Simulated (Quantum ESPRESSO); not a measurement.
Band-structure run of Hf (part 1 of 2)

System: Hf (Pm-3m, 1 atom in the cell).
Method: Kohn-Sham DFT of a periodic cell, PBE, spin-orbit coupling, PseudoDojo 0.4 FR PBE standard, no spin polarisation (Quantum ESPRESSO 7.5).

The structure was built on a prototype by a generator; it need not be a known phase.

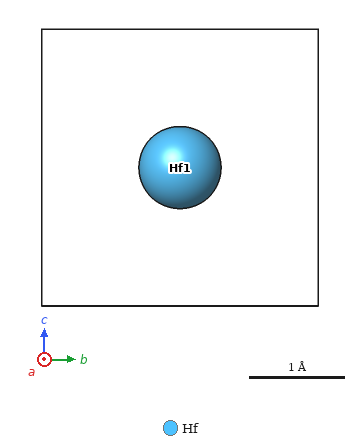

The structure as given in the input (ball-and-stick view of the cell of the calculation, along the a axis; atoms are numbered from 1 in the order of the input).

### Input file
```
&CONTROL
  calculation = 'scf'
  prefix = 'pwscf'
  outdir = './tmp'
  pseudo_dir = './pseudo'
  tprnfor = .true.
  tstress = .true.
  disk_io = 'low'
/
&SYSTEM
  ibrav = 0
  A = 2.91381
  nat = 1
  ntyp = 1
  ecutwfc = 58
  nbnd = 24
  occupations = 'smearing'
  smearing = 'fd'
  degauss = 0.00367493
  noncolin = .true.
  lspinorb = .true.
/
&ELECTRONS
  conv_thr = 2d-10
  electron_maxstep = 120
  mixing_beta = 0.5
/
ATOMIC_SPECIES
Hf   178.4900 Hf.upf
CELL_PARAMETERS alat
   1.0000000000    0.0000000000    0.0000000000
   0.0000000000    1.0000000000    0.0000000000
   0.0000000000    0.0000000000    1.0000000000
ATOMIC_POSITIONS alat
Hf     0.5000000000    0.5000000000    0.5000000000
K_POINTS automatic
9 9 9 0 0 0
```

### File pp_density.in
```
&INPUTPP
  prefix = 'pwscf'
  outdir = './tmp'
  filplot = 'density.dat'
  plot_num = 0
/
&PLOT
  nfile = 1
  filepp(1) = 'density.dat'
  iflag = 3
  output_format = 6
  fileout = 'density.cube'
/
```

### File pp_potential.in
```
&INPUTPP
  prefix = 'pwscf'
  outdir = './tmp'
  filplot = 'potential.dat'
  plot_num = 11
/
&PLOT
  nfile = 1
  filepp(1) = 'potential.dat'
  iflag = 3
  output_format = 6
  fileout = 'potential.cube'
/
```

### File bands.in
```
&CONTROL
  calculation = 'bands'
  prefix = 'pwscf'
  outdir = './tmp'
  pseudo_dir = './pseudo'
  disk_io = 'low'
  verbosity = 'high'
/
&SYSTEM
  ibrav = 0
  A = 2.91381
  nat = 1
  ntyp = 1
  ecutwfc = 58
  nbnd = 24
  occupations = 'smearing'
  smearing = 'fd'
  degauss = 0.00367493
  noncolin = .true.
  lspinorb = .true.
/
&ELECTRONS
  conv_thr = 1d-08
  electron_maxstep = 120
  mixing_beta = 0.5
  diago_full_acc = .true.
  startingwfc = 'random'
/
ATOMIC_SPECIES
Hf   178.4900 Hf.upf
CELL_PARAMETERS alat
   1.0000000000    0.0000000000    0.0000000000
   0.0000000000    1.0000000000    0.0000000000
   0.0000000000    0.0000000000    1.0000000000
ATOMIC_POSITIONS alat
Hf     0.5000000000    0.5000000000    0.5000000000
K_POINTS crystal
60
 0.0000000000  0.0000000000  0.0000000000 1
 0.0000000000  0.0714285714  0.0000000000 1
 0.0000000000  0.1428571429  0.0000000000 1
 0.0000000000  0.2142857143  0.0000000000 1
 0.0000000000  0.2857142857  0.0000000000 1
 0.0000000000  0.3571428571  0.0000000000 1
 0.0000000000  0.4285714286  0.0000000000 1
 0.0000000000  0.5000000000  0.0000000000 1
 0.0714285714  0.5000000000  0.0000000000 1
 0.1428571429  0.5000000000  0.0000000000 1
 0.2142857143  0.5000000000  0.0000000000 1
 0.2857142857  0.5000000000  0.0000000000 1
 0.3571428571  0.5000000000  0.0000000000 1
 0.4285714286  0.5000000000  0.0000000000 1
 0.5000000000  0.5000000000  0.0000000000 1
 0.4545454545  0.4545454545  0.0000000000 1
 0.4090909091  0.4090909091  0.0000000000 1
 0.3636363636  0.3636363636  0.0000000000 1
 0.3181818182  0.3181818182  0.0000000000 1
 0.2727272727  0.2727272727  0.0000000000 1
 0.2272727273  0.2272727273  0.0000000000 1
 0.1818181818  0.1818181818  0.0000000000 1
 0.1363636364  0.1363636364  0.0000000000 1
 0.0909090909  0.0909090909  0.0000000000 1
 0.0454545455  0.0454545455  0.0000000000 1
 0.0000000000  0.0000000000  0.0000000000 1
 0.0357142857  0.0357142857  0.0357142857 1
 0.0714285714  0.0714285714  0.0714285714 1
 0.1071428571  0.1071428571  0.1071428571 1
 0.1428571429  0.1428571429  0.1428571429 1
 0.1785714286  0.1785714286  0.1785714286 1
 0.2142857143  0.2142857143  0.2142857143 1
 0.2500000000  0.2500000000  0.2500000000 1
 0.2857142857  0.2857142857  0.2857142857 1
 0.3214285714  0.3214285714  0.3214285714 1
 0.3571428571  0.3571428571  0.3571428571 1
 0.3928571429  0.3928571429  0.3928571429 1
 0.4285714286  0.4285714286  0.4285714286 1
 0.4642857143  0.4642857143  0.4642857143 1
 0.5000000000  0.5000000000  0.5000000000 1
 0.4545454545  0.5000000000  0.4545454545 1
 0.4090909091  0.5000000000  0.4090909091 1
 0.3636363636  0.5000000000  0.3636363636 1
 0.3181818182  0.5000000000  0.3181818182 1
 0.2727272727  0.5000000000  0.2727272727 1
 0.2272727273  0.5000000000  0.2272727273 1
 0.1818181818  0.5000000000  0.1818181818 1
 0.1363636364  0.5000000000  0.1363636364 1
 0.0909090909  0.5000000000  0.0909090909 1
 0.0454545455  0.5000000000  0.0454545455 1
 0.0000000000  0.5000000000  0.0000000000 1
 0.5000000000  0.5000000000  0.0000000000 1
 0.5000000000  0.5000000000  0.0625000000 1
 0.5000000000  0.5000000000  0.1250000000 1
 0.5000000000  0.5000000000  0.1875000000 1
 0.5000000000  0.5000000000  0.2500000000 1
 0.5000000000  0.5000000000  0.3125000000 1
 0.5000000000  0.5000000000  0.3750000000 1
 0.5000000000  0.5000000000  0.4375000000 1
 0.5000000000  0.5000000000  0.5000000000 1
```

Launched with:
```bash
OMP_NUM_THREADS=1 pw.x -in pw.in > pw.out
OMP_NUM_THREADS=1 pp.x -in pp_density.in > pp_density.out
OMP_NUM_THREADS=1 pp.x -in pp_potential.in > pp_potential.out
OMP_NUM_THREADS=1 pw.x -in bands.in > bands.out
```

### Output
```
This program is part of the open-source Quantum ESPRESSO suite
     for quantum simulation of materials; please cite
         "P. Giannozzi et al., J. Phys.:Condens. Matter 21 395502 (2009);
         "P. Giannozzi et al., J. Phys.:Condens. Matter 29 465901 (2017);
         "P. Giannozzi et al., J. Chem. Phys. 152 154105 (2020);
          URL
     in publications or presentations arising from this work. More details at

     Message from routine setup:
     using ibrav=0 with symmetry is DISCOURAGED, use correct ibrav instead

     G-vector sticks info
     --------------------
     sticks:   dense  smooth     PW     G-vecs:    dense   smooth      PW
     Sum         561     561    177                 9939     9939    1743

     Using Slab Decomposition

     bravais-lattice index     =            0
     lattice parameter (alat)  =       5.5063  a.u.
     unit-cell volume          =     166.9476 (a.u.)^3
     number of atoms/cell      =            1
     number of atomic types    =            1
     number of electrons       =        12.00
     number of Kohn-Sham states=           24
     kinetic-energy cutoff     =      58.0000  Ry
     charge density cutoff     =     232.0000  Ry
     scf convergence threshold =      2.0E-10
     mixing beta               =       0.5000
     number of iterations used =            8  plain     mixing
     Exchange-correlation= PBE
                           (   1   4   3   4   0   0   0)
     Non magnetic calculation with spin-orbit

     celldm(1)=   5.506303  celldm(2)=   0.000000  celldm(3)=   0.000000
     celldm(4)=   0.000000  celldm(5)=   0.000000  celldm(6)=   0.000000

     crystal axes: (cart. coord. in units of alat)
               a(1) = (   1.000000   0.000000   0.000000 )
               a(2) = (   0.000000   1.000000   0.000000 )
               a(3) = (   0.000000   0.000000   1.000000 )

     reciprocal axes: (cart. coord. in units 2 pi/alat)
               b(1) = (  1.000000  0.000000  0.000000 )
               b(2) = (  0.000000  1.000000  0.000000 )
               b(3) = (  0.000000  0.000000  1.000000 )

     PseudoPot. # 1 for Hf read from file:
     Hf.upf
     Pseudo is Norm-conserving + core correction, Zval = 12.0
     Generated using ONCVPSP code by D. R. Hamann
     Using radial grid of 1716 points, 14 beta functions with:
                l(1) =   0
                l(2) =   0
                l(3) =   1
                l(4) =   1
                l(5) =   1
                l(6) =   1
                l(7) =   2
                l(8) =   2
                l(9) =   2
               l(10) =   2
               l(11) =   3
               l(12) =   3
               l(13) =   3
               l(14) =   3

     atomic species   valence    mass     pseudopotential
     Hf               12.00   178.49000     Hf( 1.00)

     48 Sym. Ops., with inversion, found

   Cartesian axes

     site n.     atom                  positions (alat units)
         1        Hf     tau(   1) = (   0.5000000   0.5000000   0.5000000  )

     number of k points=    35  Fermi-Dirac smearing, width (Ry)=  0.0037
                       cart. coord. in units 2pi/alat
        k(    1) = (   0.0000000   0.0000000   0.0000000), wk =   0.0013717
        k(    2) = (   0.0000000   0.0000000   0.1111111), wk =   0.0082305
        k(    3) = (   0.0000000   0.0000000   0.2222222), wk =   0.0082305
        k(    4) = (   0.0000000   0.0000000   0.3333333), wk =   0.0082305
        k(    5) = (   0.0000000   0.0000000   0.4444444), wk =   0.0082305
        k(    6) = (   0.0000000   0.1111111   0.1111111), wk =   0.0164609
        k(    7) = (   0.0000000   0.1111111   0.2222222), wk =   0.0329218
        k(    8) = (   0.0000000   0.1111111   0.3333333), wk =   0.0329218
        k(    9) = (   0.0000000   0.1111111   0.4444444), wk =   0.0329218
        k(   10) = (   0.0000000   0.2222222   0.2222222), wk =   0.0164609
        k(   11) = (   0.0000000   0.2222222   0.3333333), wk =   0.0329218
        k(   12) = (   0.0000000   0.2222222   0.4444444), wk =   0.0329218
        k(   13) = (   0.0000000   0.3333333   0.3333333), wk =   0.0164609
        k(   14) = (   0.0000000   0.3333333   0.4444444), wk =   0.0329218
        k(   15) = (   0.0000000   0.4444444   0.4444444), wk =   0.0164609
        k(   16) = (   0.1111111   0.1111111   0.1111111), wk =   0.0109739
        k(   17) = (   0.1111111   0.1111111   0.2222222), wk =   0.0329218
        k(   18) = (   0.1111111   0.1111111   0.3333333), wk =   0.0329218
        k(   19) = (   0.1111111   0.1111111   0.4444444), wk =   0.0329218
        k(   20) = (   0.1111111   0.2222222   0.2222222), wk =   0.0329218
        k(   21) = (   0.1111111   0.2222222   0.3333333), wk =   0.0658436
        k(   22) = (   0.1111111   0.2222222   0.4444444), wk =   0.0658436
        k(   23) = (   0.1111111   0.3333333   0.3333333), wk =   0.0329218
        k(   24) = (   0.1111111   0.3333333   0.4444444), wk =   0.0658436
        k(   25) = (   0.1111111   0.4444444   0.4444444), wk =   0.0329218
        k(   26) = (   0.2222222   0.2222222   0.2222222), wk =   0.0109739
        k(   27) = (   0.2222222   0.2222222   0.3333333), wk =   0.0329218
        k(   28) = (   0.2222222   0.2222222   0.4444444), wk =   0.0329218
        k(   29) = (   0.2222222   0.3333333   0.3333333), wk =   0.0329218
        k(   30) = (   0.2222222   0.3333333   0.4444444), wk =   0.0658436
        k(   31) = (   0.2222222   0.4444444   0.4444444), wk =   0.0329218
        k(   32) = (   0.3333333   0.3333333   0.3333333), wk =   0.0109739
        k(   33) = (   0.3333333   0.3333333   0.4444444), wk =   0.0329218
        k(   34) = (   0.3333333   0.4444444   0.4444444), wk =   0.0329218
        k(   35) = (   0.4444444   0.4444444   0.4444444), wk =   0.0109739

     Dense  grid:     9939 G-vectors     FFT dimensions: (  27,  27,  27)

     Initial potential from superposition of free atoms

     starting charge      11.9981, renormalised to      12.0000
     Starting wfcs are   20 randomized atomic wfcs +    4 random wfcs

     Self-consistent Calculation

     iteration #  1     ecut=    58.00 Ry     beta= 0.50
     Davidson diagonalization with overlap
     ethr =  1.00E-02,  avg # of iterations =  6.4

     Threshold (ethr) on eigenvalues was too large:
     Diagonalizing with lowered threshold

     Davidson diagonalization with overlap
     ethr =  6.59E-05,  avg # of iterations =  5.4

     total energy              =    -112.99122830 Ry
     estimated scf accuracy    <       0.00845547 Ry

     iteration #  2     ecut=    58.00 Ry     beta= 0.50
     Davidson diagonalization with overlap
     ethr =  7.05E-05,  avg # of iterations =  1.5

     total energy              =    -112.99222359 Ry
     estimated scf accuracy    <       0.00108431 Ry

     iteration #  3     ecut=    58.00 Ry     beta= 0.50
     Davidson diagonalization with overlap
     ethr =  9.04E-06,  avg # of iterations =  1.7

     total energy              =    -112.99231858 Ry
     estimated scf accuracy    <       0.00014568 Ry

     iteration #  4     ecut=    58.00 Ry     beta= 0.50
     Davidson diagonalization with overlap
     ethr =  1.21E-06,  avg # of iterations =  2.8

     total energy              =    -112.99232448 Ry
     estimated scf accuracy    <       0.00000017 Ry

     iteration #  5     ecut=    58.00 Ry     beta= 0.50
     Davidson diagonalization with overlap
     ethr =  1.43E-09,  avg # of iterations =  3.9

     total energy              =    -112.99232492 Ry
     estimated scf accuracy    <       0.00000004 Ry

     iteration #  6     ecut=    58.00 Ry     beta= 0.50
     Davidson diagonalization with overlap
     ethr =  3.65E-10,  avg # of iterations =  2.0

     total energy              =    -112.99232492 Ry
     estimated scf accuracy    <       0.00000003 Ry

     iteration #  7     ecut=    58.00 Ry     beta= 0.50
     Davidson diagonalization with overlap
     ethr =  2.11E-10,  avg # of iterations =  2.0

     total energy              =    -112.99232493 Ry
     estimated scf accuracy    <          3.9E-10 Ry

     iteration #  8     ecut=    58.00 Ry     beta= 0.50
     Davidson diagonalization with overlap
     ethr =  3.21E-12,  avg # of iterations =  1.9

     End of self-consistent calculation

          k = 0.0000 0.0000 0.0000 (  1237 PWs)   bands (ev):

   -48.9372 -48.9372 -22.9667 -22.9667 -15.0728 -15.0728 -15.0728 -15.0728
     6.1145   6.1145  11.1850  11.1850  11.1850  11.1850  18.9594  18.9594
    18.9594  18.9594  19.4525  19.4525  24.5407  24.5408  25.7271  25.7271

          k = 0.0000 0.0000 0.1111 (  1257 PWs)   bands (ev):

   -48.9302 -48.9302 -22.9869 -22.9869 -15.1631 -15.1631 -15.0611 -15.0611
     6.4321   6.4321  11.2781  11.2781  11.4767  11.4767  18.3395  18.3395
    18.5817  18.5817  19.2486  19.2486  23.7995  23.7995  25.7801  25.7801

          k = 0.0000 0.0000 0.2222 (  1261 PWs)   bands (ev):

   -48.9125 -48.9125 -23.0394 -23.0394 -15.3805 -15.3805 -15.0313 -15.0313
     7.2684   7.2684  11.5261  11.5261  12.1900  12.1900  17.1721  17.1721
    17.4490  17.4490  19.2959  19.2959  21.9598  21.9598  27.2544  27.2545

          k = 0.0000 0.0000 0.3333 (  1238 PWs)   bands (ev):

   -48.8922 -48.8922 -23.1015 -23.1015 -15.6095 -15.6095 -14.9970 -14.9970
     8.3565   8.3565  11.8337  11.8337  12.7076  12.7076  16.1773  16.1773
    16.4315  16.4315  19.4127  19.4127  21.2450  21.2450  26.3061  26.3061

          k = 0.0000 0.0000 0.4444 (  1230 PWs)   bands (ev):

   -48.8789 -48.8789 -23.1435 -23.1435 -15.7496 -15.7496 -14.9745 -14.9745
     9.2923   9.2923  12.0523  12.0523  12.5362  12.5362  15.6331  15.6331
    15.8690  15.8690  19.4954  19.4954  21.9652  21.9652  25.3095  25.3095

          k = 0.0000 0.1111 0.1111 (  1259 PWs)   bands (ev):
```

The PBE band structure with spin-orbit coupling behind this took 85 s of wall time on one thread of Arm Neoverse V1. The host was shared with other jobs, which can slow a run.
